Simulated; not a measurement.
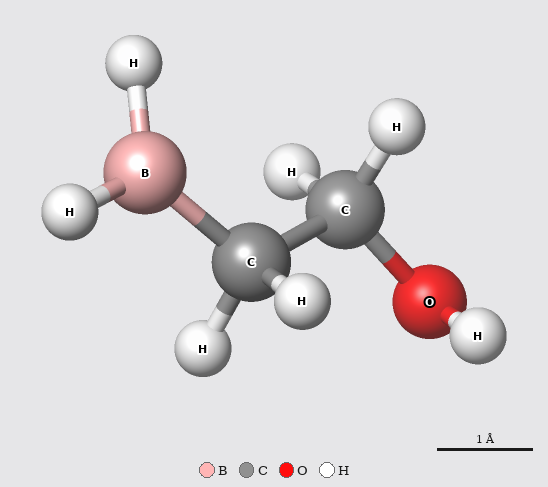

Starting structure of C2H7BO. Style: ball-and-stick. Shown at a tilt.

The start comes from PBE-D4/def2-SVP.

Method: RKS PBE0-D4/def2-TZVP.

Input file:
```yaml
crystal:
  periodic: [false, false, false]
  atoms:
    - {symbol: B, position_ang: [-0.069099, 1.429105, -0.954350]}
    - {symbol: C, position_ang: [-0.476369, 0.116208, -0.217173]}
    - {symbol: C, position_ang: [0.613215, -0.695749, 0.484902]}
    - {symbol: O, position_ang: [0.162150, -1.933115, 1.007141]}
    - {symbol: H, position_ang: [1.088840, 1.811927, -1.000172]}
    - {symbol: H, position_ang: [-0.920995, 2.099065, -1.511375]}
    - {symbol: H, position_ang: [-1.008917, -0.524010, -0.964939]}
    - {symbol: H, position_ang: [-1.299948, 0.384096, 0.493093]}
    - {symbol: H, position_ang: [1.099768, -0.062243, 1.268998]}
    - {symbol: H, position_ang: [1.413551, -0.948129, -0.242491]}
    - {symbol: H, position_ang: [-0.536796, -1.734154, 1.657066]}
basis:
  gaussian: {orbitals: def2-TZVP}
hamiltonian: {xc: pbe0, dispersion: d4}
relax: {f_tol: 0.005, max_steps: 150}
```

Predict the outcome.

Answer. The largest move after the best rigid fit is that of H5, 0.28 Å. Largest moves by element: H 0.28 Å, C 0.05 Å, O 0.03 Å, B 0.02 Å. Some distances before and after: C2–H8 1.120 → 1.099 Å, B1–H5 1.220 → 1.199 Å, C3–H10 1.111 → 1.092 Å, O4–H11 0.975 → 0.961 Å. Among the angles between lasting bonds that change: B1–C2–H8 106.9° → 111.0°, B1–C2–H7 106.9° → 102.7°. Over 12 accepted moves (13 points after the start) the energy falls by 0.046 eV. Largest force component: 0.49 eV/Å at the start, 0.0047 eV/Å at the end. The line search rejected the trial step at point 9 of the run, counted from 0.

The structure at the end:

```xyz
11

B    -0.0670    1.4124   -0.9613
C    -0.4838    0.1361   -0.1865
C     0.6059   -0.6533    0.5108
O     0.1794   -1.9152    0.9833
H     1.0817    1.6432   -1.2172
H    -0.9044    2.1676   -1.3640
H    -0.9328   -0.4943   -0.9779
H    -1.3263    0.3418    0.4880
H     1.0337   -0.0574    1.3295
H     1.4195   -0.8607   -0.1880
H    -0.5406   -1.7773    1.6040
```

The end point in the same view:

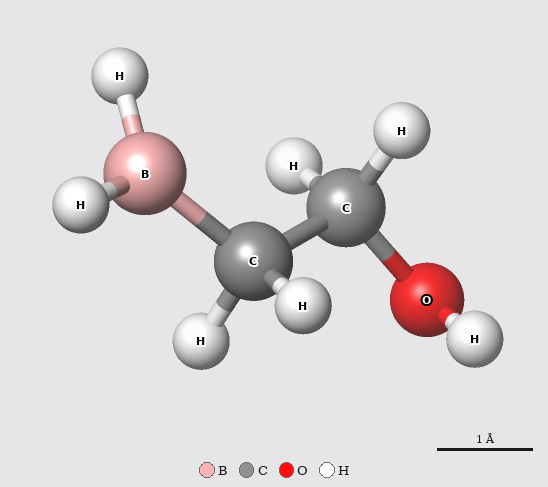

Timing: a run of the PBE0-D4/def2-TZVP relaxation behind this (11 atoms in its input) took 23 s of wall time on 2 threads of Intel Xeon 6975P-C. The command was `dft run in.yaml --threads 2 --pin off --events-out ev --progress --plain --max-ram 4352MiB`. The host was shared with other jobs. The program was a development build.
